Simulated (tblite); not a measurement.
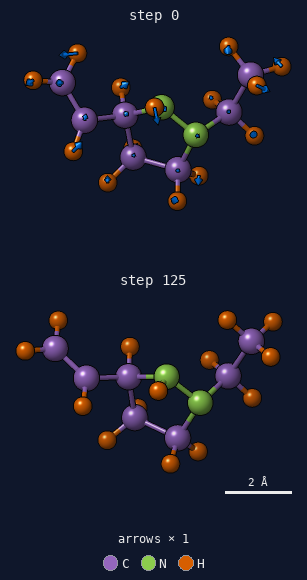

The structure of C7H14N2 before (top) and after (bottom) a relaxation, at one scale. The blue arrows give the displacements, at their true length.

Style: ball-and-stick. Shown at a tilt.

These are results of GFN2-xTB geometry optimisation, gas phase in tblite 0.8.0, not measurements. 

What changed between the two?

Answer. Over 125 geometry steps the energy falls by 71.1 kJ/mol. An H atom moves most after the best rigid fit: 0.75 Å. By element the largest moves are H 0.75 Å, C 0.33 Å, N 0.27 Å. Near-neighbour distances that change, for instance: C–C 1.485 → 1.541 Å, C–N 1.431 → 1.476 Å, C–C 1.510 → 1.552 Å, C–H 1.118 → 1.089 Å. Among the angles between lasting bonds that change: C–C–C 114.5° → 124.5°, N–N–H 115.4° → 107.1°, C–C–H 122.8° → 114.9°. Among other motions, torsion angles change about C–C by about 30°, C–N by about 20°, N–N by about 20°.
